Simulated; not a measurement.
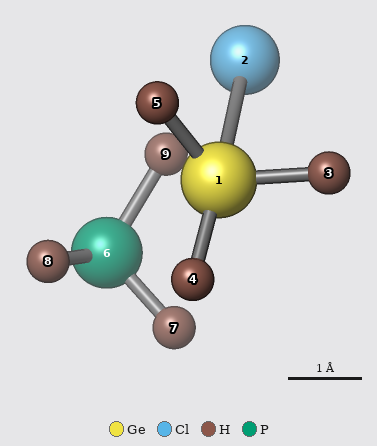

**Figure 1.** The starting structure (ball-and-stick view, seen at a tilt; atoms are numbered from 1 in the order of the input). Sticks mark near contacts. Bond lengths as drawn: Cl–Ge 2.62 Å, Ge–H 1.53 to 1.55 Å and H–P 1.42 to 1.59 Å.

**Run report: GePH$_{6}$Cl, molecular dynamics (part 1 of 3)**

- system: GePH$_{6}$Cl
- method: RKS r2SCAN-D4/def2-SVP

It belongs to a series of runs on one base structure; here: dynamics from the highest image of the converged band. Figures and captions count atoms from 1; the log counts them from 0 in places.

### What the program printed
```
Engine: dft, x86_64-unknown-linux-gnu
Functional definition: r2SCAN
  parameter k0 = 0.174
  parameter k1 = 0.065
  parameter a1 = 4.9479
  exchange = r2scan_x(k0 = k0, k1 = k1, a1 = a1)
  correlation = r2scan_c
1101 factors; their error is unknown
mean field evaluation 1: about -78409.1829 eV, gradient 2.1e1 eV
mean field evaluation 2: about -78408.7103 eV, gradient 2.6e1 eV
mean field evaluation 4: about -78409.9804 eV, gradient 1.7e0 eV
mean field evaluation 8: about -78409.9904 eV, gradient 2.5e-2 eV
mean field evaluation 16: about -78409.9385 eV, gradient 3.0e-5 eV
mean field -78409.93852226 eV, -2881.5120925279 hartree, gradient 3.0e-5 eV, S^2 0.000000; 0 other end points of the search recorded, 0 dependent functions left out
the calculation of the forces begins
reference -78409.93853133 eV, -2881.5120928610 hartree; 35, 35 occupied and 63, 63 virtual orbitals, 1101 factors
md step     0: t =     0.00 fs  T =   100.0 K  F+E_penalty+E_count = -78409.98885749 eV  E_kin = 0.090482 eV  conserved = -78409.89837549 eV  (27 SCF iters)
these checks for a lower state are left out or cut short: starts, cluster_reference, orbital_swaps, neighbouring_geometries, increment
1101 factors; their error is unknown
mean field -78409.93737342 eV, -2881.5120503088 hartree, gradient 8.7e-5 eV, S^2 0.000000; 0 other end points of the search recorded, 0 dependent functions left out
the calculation of the forces begins
reference -78409.93738249 eV, -2881.5120506420 hartree; 35, 35 occupied and 63, 63 virtual orbitals, 1101 factors
md step     1: t =     0.50 fs  T =    98.7 K  F+E_penalty+E_count = -78409.98770391 eV  E_kin = 0.089338 eV  conserved = -78409.89836605 eV  (29 SCF iters)
[... from here on the SCF iterations and repeated set-up lines of each step are left out, up to the last step ...]
md step     2: t =     1.00 fs  T =    95.0 K  F+E_penalty+E_count = -78409.98430489 eV  E_kin = 0.085968 eV  conserved = -78409.89833678 eV  (29 SCF iters)
md step     3: t =     1.50 fs  T =    89.3 K  F+E_penalty+E_count = -78409.97912866 eV  E_kin = 0.080836 eV  conserved = -78409.89829236 eV  (29 SCF iters)
md step     4: t =     2.00 fs  T =    82.5 K  F+E_penalty+E_count = -78409.97288187 eV  E_kin = 0.074642 eV  conserved = -78409.89823997 eV  (29 SCF iters)
md step     5: t =     2.50 fs  T =    75.4 K  F+E_penalty+E_count = -78409.96639331 eV  E_kin = 0.068204 eV  conserved = -78409.89818891 eV  (29 SCF iters)
md step     6: t =     3.00 fs  T =    68.9 K  F+E_penalty+E_count = -78409.96047134 eV  E_kin = 0.062323 eV  conserved = -78409.89814806 eV  (28 SCF iters)
md step     7: t =     3.50 fs  T =    63.7 K  F+E_penalty+E_count = -78409.95576305 eV  E_kin = 0.057639 eV  conserved = -78409.89812455 eV  (25 SCF iters)
md step     8: t =     4.00 fs  T =    60.3 K  F+E_penalty+E_count = -78409.95264100 eV  E_kin = 0.054519 eV  conserved = -78409.89812235 eV  (25 SCF iters)
md step     9: t =     4.50 fs  T =    58.6 K  F+E_penalty+E_count = -78409.95114170 eV  E_kin = 0.053001 eV  conserved = -78409.89814118 eV  (25 SCF iters)
md step    10: t =     5.00 fs  T =    58.3 K  F+E_penalty+E_count = -78409.95097059 eV  E_kin = 0.052794 eV  conserved = -78409.89817646 eV  (29 SCF iters)
md step    11: t =     5.50 fs  T =    59.0 K  F+E_penalty+E_count = -78409.95157330 eV  E_kin = 0.053353 eV  conserved = -78409.89822046 eV  (29 SCF iters)
md step    12: t =     6.00 fs  T =    59.7 K  F+E_penalty+E_count = -78409.95225735 eV  E_kin = 0.053994 eV  conserved = -78409.89826383 eV  (29 SCF iters)
md step    13: t =     6.50 fs  T =    59.7 K  F+E_penalty+E_count = -78409.95233855 eV  E_kin = 0.054041 eV  conserved = -78409.89829767 eV  (29 SCF iters)
md step    14: t =     7.00 fs  T =    58.5 K  F+E_penalty+E_count = -78409.95128073 eV  E_kin = 0.052965 eV  conserved = -78409.89831527 eV  (29 SCF iters)
md step    15: t =     7.50 fs  T =    55.8 K  F+E_penalty+E_count = -78409.94880137 eV  E_kin = 0.050488 eV  conserved = -78409.89831342 eV  (28 SCF iters)
md step    16: t =     8.00 fs  T =    51.5 K  F+E_penalty+E_count = -78409.94492300 eV  E_kin = 0.046630 eV  conserved = -78409.89829279 eV  (29 SCF iters)
md step    17: t =     8.50 fs  T =    46.1 K  F+E_penalty+E_count = -78409.93996280 eV  E_kin = 0.041705 eV  conserved = -78409.89825805 eV  (29 SCF iters)
md step    18: t =     9.00 fs  T =    40.1 K  F+E_penalty+E_count = -78409.93446284 eV  E_kin = 0.036247 eV  conserved = -78409.89821598 eV  (29 SCF iters)
md step    19: t =     9.50 fs  T =    34.2 K  F+E_penalty+E_count = -78409.92908012 eV  E_kin = 0.030905 eV  conserved = -78409.89817493 eV  (28 SCF iters)
md step    20: t =    10.00 fs  T =    29.1 K  F+E_penalty+E_count = -78409.92445764 eV  E_kin = 0.026315 eV  conserved = -78409.89814230 eV  (25 SCF iters)
md step    21: t =    10.50 fs  T =    25.4 K  F+E_penalty+E_count = -78409.92110812 eV  E_kin = 0.022985 eV  conserved = -78409.89812334 eV  (25 SCF iters)
md step    22: t =    11.00 fs  T =    23.4 K  F+E_penalty+E_count = -78409.91933334 eV  E_kin = 0.021214 eV  conserved = -78409.89811935 eV  (25 SCF iters)
md step    23: t =    11.50 fs  T =    23.3 K  F+E_penalty+E_count = -78409.91919706 eV  E_kin = 0.021068 eV  conserved = -78409.89812902 eV  (24 SCF iters)
md step    24: t =    12.00 fs  T =    24.8 K  F+E_penalty+E_count = -78409.92054751 eV  E_kin = 0.022399 eV  conserved = -78409.89814827 eV  (25 SCF iters)
md step    25: t =    12.50 fs  T =    27.5 K  F+E_penalty+E_count = -78409.92307982 eV  E_kin = 0.024908 eV  conserved = -78409.89817201 eV  (25 SCF iters)
md step    26: t =    13.00 fs  T =    31.2 K  F+E_penalty+E_count = -78409.92641522 eV  E_kin = 0.028220 eV  conserved = -78409.89819553 eV  (26 SCF iters)
md step    27: t =    13.50 fs  T =    35.3 K  F+E_penalty+E_count = -78409.93017574 eV  E_kin = 0.031960 eV  conserved = -78409.89821551 eV  (30 SCF iters)
md step    28: t =    14.00 fs  T =    39.6 K  F+E_penalty+E_count = -78409.93403894 eV  E_kin = 0.035809 eV  conserved = -78409.89823014 eV  (30 SCF iters)
md step    29: t =    14.50 fs  T =    43.7 K  F+E_penalty+E_count = -78409.93776736 eV  E_kin = 0.039528 eV  conserved = -78409.89823920 eV  (29 SCF iters)
md step    30: t =    15.00 fs  T =    47.5 K  F+E_penalty+E_count = -78409.94121492 eV  E_kin = 0.042972 eV  conserved = -78409.89824325 eV  (29 SCF iters)
md step    31: t =    15.50 fs  T =    50.9 K  F+E_penalty+E_count = -78409.94431963 eV  E_kin = 0.046077 eV  conserved = -78409.89824304 eV  (29 SCF iters)
md step    32: t =    16.00 fs  T =    54.0 K  F+E_penalty+E_count = -78409.94709204 eV  E_kin = 0.048853 eV  conserved = -78409.89823914 eV  (28 SCF iters)
md step    33: t =    16.50 fs  T =    56.8 K  F+E_penalty+E_count = -78409.94960649 eV  E_kin = 0.051375 eV  conserved = -78409.89823151 eV  (28 SCF iters)
md step    34: t =    17.00 fs  T =    59.4 K  F+E_penalty+E_count = -78409.95199823 eV  E_kin = 0.053778 eV  conserved = -78409.89822001 eV  (29 SCF iters)
md step    35: t =    17.50 fs  T =    62.2 K  F+E_penalty+E_count = -78409.95446278 eV  E_kin = 0.056258 eV  conserved = -78409.89820483 eV  (29 SCF iters)
md step    36: t =    18.00 fs  T =    65.3 K  F+E_penalty+E_count = -78409.95725155 eV  E_kin = 0.059065 eV  conserved = -78409.89818674 eV  (29 SCF iters)
md step    37: t =    18.50 fs  T =    69.1 K  F+E_penalty+E_count = -78409.96065781 eV  E_kin = 0.062490 eV  conserved = -78409.89816748 eV  (29 SCF iters)
md step    38: t =    19.00 fs  T =    73.9 K  F+E_penalty+E_count = -78409.96498974 eV  E_kin = 0.066841 eV  conserved = -78409.89814912 eV  (28 SCF iters)
md step    39: t =    19.50 fs  T =    80.0 K  F+E_penalty+E_count = -78409.97053628 eV  E_kin = 0.072402 eV  conserved = -78409.89813433 eV  (29 SCF iters)
md step    40: t =    20.00 fs  T =    87.8 K  F+E_penalty+E_count = -78409.97753234 eV  E_kin = 0.079408 eV  conserved = -78409.89812456 eV  (28 SCF iters)
md step    41: t =    20.50 fs  T =    97.3 K  F+E_penalty+E_count = -78409.98613875 eV  E_kin = 0.088019 eV  conserved = -78409.89811959 eV  (29 SCF iters)
md step    42: t =    21.00 fs  T =   108.7 K  F+E_penalty+E_count = -78409.99644454 eV  E_kin = 0.098327 eV  conserved = -78409.89811791 eV  (29 SCF iters)
md step    43: t =    21.50 fs  T =   122.0 K  F+E_penalty+E_count = -78410.00849025 eV  E_kin = 0.110373 eV  conserved = -78409.89811731 eV  (28 SCF iters)
md step    44: t =    22.00 fs  T =   137.2 K  F+E_penalty+E_count = -78410.02230254 eV  E_kin = 0.124186 eV  conserved = -78409.89811620 eV  (28 SCF iters)
md step    45: t =    22.50 fs  T =   154.5 K  F+E_penalty+E_count = -78410.03792174 eV  E_kin = 0.139807 eV  conserved = -78409.89811434 eV  (28 SCF iters)
md step    46: t =    23.00 fs  T =   173.8 K  F+E_penalty+E_count = -78410.05540683 eV  E_kin = 0.157293 eV  conserved = -78409.89811393 eV  (28 SCF iters)
md step    47: t =    23.50 fs  T =   195.3 K  F+E_penalty+E_count = -78410.07480605 eV  E_kin = 0.176686 eV  conserved = -78409.89811965 eV  (28 SCF iters)
md step    48: t =    24.00 fs  T =   218.8 K  F+E_penalty+E_count = -78410.09609315 eV  E_kin = 0.197955 eV  conserved = -78409.89813846 eV  (28 SCF iters)
md step    49: t =    24.50 fs  T =   244.1 K  F+E_penalty+E_count = -78410.11907286 eV  E_kin = 0.220894 eV  conserved = -78409.89817879 eV  (28 SCF iters)
md step    50: t =    25.00 fs  T =   270.8 K  F+E_penalty+E_count = -78410.14326568 eV  E_kin = 0.245015 eV  conserved = -78409.89825026 eV  (28 SCF iters)
md step    51: t =    25.50 fs  T =   297.8 K  F+E_penalty+E_count = -78410.16778294 eV  E_kin = 0.269421 eV  conserved = -78409.89836181 eV  (28 SCF iters)
md step    52: t =    26.00 fs  T =   323.5 K  F+E_penalty+E_count = -78410.19121740 eV  E_kin = 0.292699 eV  conserved = -78409.89851840 eV  (31 SCF iters)
md step    53: t =    26.50 fs  T =   345.8 K  F+E_penalty+E_count = -78410.21160018 eV  E_kin = 0.312886 eV  conserved = -78409.89871454 eV  (31 SCF iters)
md step    54: t =    27.00 fs  T =   362.1 K  F+E_penalty+E_count = -78410.22652757 eV  E_kin = 0.327605 eV  conserved = -78409.89892209 eV  (31 SCF iters)
md step    55: t =    27.50 fs  T =   369.7 K  F+E_penalty+E_count = -78410.23361907 eV  E_kin = 0.334537 eV  conserved = -78409.89908166 eV  (30 SCF iters)
md step    56: t =    28.00 fs  T =   367.3 K  F+E_penalty+E_count = -78410.23142568 eV  E_kin = 0.332322 eV  conserved = -78409.89910401 eV  (27 SCF iters)
md step    57: t =    28.50 fs  T =   355.7 K  F+E_penalty+E_count = -78410.22072857 eV  E_kin = 0.321832 eV  conserved = -78409.89889692 eV  (26 SCF iters)
md step    58: t =    29.00 fs  T =   339.6 K  F+E_penalty+E_count = -78410.20574250 eV  E_kin = 0.307301 eV  conserved = -78409.89844175 eV  (26 SCF iters)
md step    59: t =    29.50 fs  T =   327.5 K  F+E_penalty+E_count = -78410.19419877 eV  E_kin = 0.296339 eV  conserved = -78409.89785979 eV  (26 SCF iters)
md step    60: t =    30.00 fs  T =   329.3 K  F+E_penalty+E_count = -78410.19538567 eV  E_kin = 0.297981 eV  conserved = -78409.89740488 eV  (28 SCF iters)
md step    61: t =    30.50 fs  T =   352.6 K  F+E_penalty+E_count = -78410.21633329 eV  E_kin = 0.319001 eV  conserved = -78409.89733240 eV  (26 SCF iters)
md step    62: t =    31.00 fs  T =   398.3 K  F+E_penalty+E_count = -78410.25810739 eV  E_kin = 0.360394 eV  conserved = -78409.89771309 eV  (26 SCF iters)
md step    63: t =    31.50 fs  T =   460.2 K  F+E_penalty+E_count = -78410.31481423 eV  E_kin = 0.416440 eV  conserved = -78409.89837413 eV  (26 SCF iters)
md step    64: t =    32.00 fs  T =   527.3 K  F+E_penalty+E_count = -78410.37614176 eV  E_kin = 0.477116 eV  conserved = -78409.89902537 eV  (26 SCF iters)
md step    65: t =    32.50 fs  T =   588.2 K  F+E_penalty+E_count = -78410.43166360 eV  E_kin = 0.532219 eV  conserved = -78409.89944464 eV  (28 SCF iters)
md step    66: t =    33.00 fs  T =   635.1 K  F+E_penalty+E_count = -78410.47425692 eV  E_kin = 0.574693 eV  conserved = -78409.89956404 eV  (29 SCF iters)
md step    67: t =    33.50 fs  T =   665.2 K  F+E_penalty+E_count = -78410.50129779 eV  E_kin = 0.601858 eV  conserved = -78409.89943939 eV  (29 SCF iters)
md step    68: t =    34.00 fs  T =   679.5 K  F+E_penalty+E_count = -78410.51399187 eV  E_kin = 0.614819 eV  conserved = -78409.89917278 eV  (27 SCF iters)
md step    69: t =    34.50 fs  T =   682.0 K  F+E_penalty+E_count = -78410.51591737 eV  E_kin = 0.617062 eV  conserved = -78409.89885544 eV  (27 SCF iters)
md step    70: t =    35.00 fs  T =   677.6 K  F+E_penalty+E_count = -78410.51164150 eV  E_kin = 0.613094 eV  conserved = -78409.89854727 eV  (26 SCF iters)
md step    71: t =    35.50 fs  T =   671.4 K  F+E_penalty+E_count = -78410.50575718 eV  E_kin = 0.607476 eV  conserved = -78409.89828142 eV  (25 SCF iters)
md step    72: t =    36.00 fs  T =   667.8 K  F+E_penalty+E_count = -78410.50232695 eV  E_kin = 0.604255 eV  conserved = -78409.89807148 eV  (26 SCF iters)
md step    73: t =    36.50 fs  T =   670.5 K  F+E_penalty+E_count = -78410.50461967 eV  E_kin = 0.606698 eV  conserved = -78409.89792138 eV  (26 SCF iters)
md step    74: t =    37.00 fs  T =   682.1 K  F+E_penalty+E_count = -78410.51500968 eV  E_kin = 0.617179 eV  conserved = -78409.89783114 eV  (26 SCF iters)
md step    75: t =    37.50 fs  T =   704.2 K  F+E_penalty+E_count = -78410.53495604 eV  E_kin = 0.637158 eV  conserved = -78409.89779842 eV  (25 SCF iters)
md step    76: t =    38.00 fs  T =   737.4 K  F+E_penalty+E_count = -78410.56501952 eV  E_kin = 0.667198 eV  conserved = -78409.89782143 eV  (26 SCF iters)
md step    77: t =    38.50 fs  T =   781.3 K  F+E_penalty+E_count = -78410.60488154 eV  E_kin = 0.706981 eV  conserved = -78409.89790092 eV  (26 SCF iters)
md step    78: t =    39.00 fs  T =   834.7 K  F+E_penalty+E_count = -78410.65333503 eV  E_kin = 0.755292 eV  conserved = -78409.89804258 eV  (26 SCF iters)
md step    79: t =    39.50 fs  T =   895.2 K  F+E_penalty+E_count = -78410.70821817 eV  E_kin = 0.809962 eV  conserved = -78409.89825579 eV  (26 SCF iters)
md step    80: t =    40.00 fs  T =   959.0 K  F+E_penalty+E_count = -78410.76629588 eV  E_kin = 0.867744 eV  conserved = -78409.89855229 eV  (27 SCF iters, 3 dispersion substeps)
md step    81: t =    40.50 fs  T =  1021.4 K  F+E_penalty+E_count = -78410.82314084 eV  E_kin = 0.924207 eV  conserved = -78409.89893399 eV  (26 SCF iters, 3 dispersion substeps)
md step    82: t =    41.00 fs  T =  1076.3 K  F+E_penalty+E_count = -78410.87318948 eV  E_kin = 0.973817 eV  conserved = -78409.89937238 eV  (26 SCF iters, 3 dispersion substeps)
md step    83: t =    41.50 fs  T =  1116.8 K  F+E_penalty+E_count = -78410.91027837 eV  E_kin = 1.010496 eV  conserved = -78409.89978214 eV  (26 SCF iters, 3 dispersion substeps)
md step    84: t =    42.00 fs  T =  1137.3 K  F+E_penalty+E_count = -78410.92904109 eV  E_kin = 1.029041 eV  conserved = -78409.90000013 eV  (26 SCF iters, 3 dispersion substeps)
md step    85: t =    42.50 fs  T =  1135.6 K  F+E_penalty+E_count = -78410.92735326 eV  E_kin = 1.027525 eV  conserved = -78409.89982865 eV  (25 SCF iters, 3 dispersion substeps)
md step    86: t =    43.00 fs  T =  1116.2 K  F+E_penalty+E_count = -78410.90914430 eV  E_kin = 1.009988 eV  conserved = -78409.89915619 eV  (26 SCF iters, 3 dispersion substeps)
md step    87: t =    43.50 fs  T =  1091.5 K  F+E_penalty+E_count = -78410.88572209 eV  E_kin = 0.987587 eV  conserved = -78409.89813461 eV  (26 SCF iters, 3 dispersion substeps)
md step    88: t =    44.00 fs  T =  1078.6 K  F+E_penalty+E_count = -78410.87314038 eV  E_kin = 0.975904 eV  conserved = -78409.89723683 eV  (25 SCF iters, 3 dispersion substeps)
md step    89: t =    44.50 fs  T =  1092.0 K  F+E_penalty+E_count = -78410.88510380 eV  E_kin = 0.988109 eV  conserved = -78409.89699522 eV  (25 SCF iters, 3 dispersion substeps)
md step    90: t =    45.00 fs  T =  1135.8 K  F+E_penalty+E_count = -78410.92525217 eV  E_kin = 1.027672 eV  conserved = -78409.89758060 eV  (26 SCF iters, 3 dispersion substeps)
md step    91: t =    45.50 fs  T =  1200.3 K  F+E_penalty+E_count = -78410.98474224 eV  E_kin = 1.086097 eV  conserved = -78409.89864536 eV  (25 SCF iters, 3 dispersion substeps)
md step    92: t =    46.00 fs  T =  1268.3 K  F+E_penalty+E_count = -78411.04725151 eV  E_kin = 1.147624 eV  conserved = -78409.89962780 eV  (25 SCF iters, 3 dispersion substeps)
md step    93: t =    46.50 fs  T =  1323.0 K  F+E_penalty+E_count = -78411.09723765 eV  E_kin = 1.197084 eV  conserved = -78409.90015322 eV  (28 SCF iters, 3 dispersion substeps)
md step    94: t =    47.00 fs  T =  1354.5 K  F+E_penalty+E_count = -78411.12572229 eV  E_kin = 1.225547 eV  conserved = -78409.90017576 eV  (26 SCF iters, 3 dispersion substeps)
md step    95: t =    47.50 fs  T =  1361.1 K  F+E_penalty+E_count = -78411.13137772 eV  E_kin = 1.231528 eV  conserved = -78409.89984929 eV  (26 SCF iters, 3 dispersion substeps)
md step    96: t =    48.00 fs  T =  1347.3 K  F+E_penalty+E_count = -78411.11845907 eV  E_kin = 1.219090 eV  conserved = -78409.89936920 eV  (26 SCF iters, 3 dispersion substeps)
md step    97: t =    48.50 fs  T =  1320.8 K  F+E_penalty+E_count = -78411.09394591 eV  E_kin = 1.195071 eV  conserved = -78409.89887506 eV  (26 SCF iters, 3 dispersion substeps)
md step    98: t =    49.00 fs  T =  1289.7 K  F+E_penalty+E_count = -78411.06534631 eV  E_kin = 1.166907 eV  conserved = -78409.89843885 eV  (26 SCF iters, 3 dispersion substeps)
md step    99: t =    49.50 fs  T =  1261.4 K  F+E_penalty+E_count = -78411.03947246 eV  E_kin = 1.141385 eV  conserved = -78409.89808741 eV  (26 SCF iters, 3 dispersion substeps)
```

The r2SCAN-D4/def2-SVP dynamics run behind this (9 atoms in its input) took 7.2 min of wall time on 4 threads of Intel Xeon Platinum 8259CL (Skylake/Cascade Lake), with a peak memory of 0.25 GiB. Launch command: `dft run input.yaml --threads 4 --pin off --max-ram 5120MiB --backend cpu --events-out ev --progress --plain --runs-dir out`. The host was shared, so the time is rough. The program was a development build.
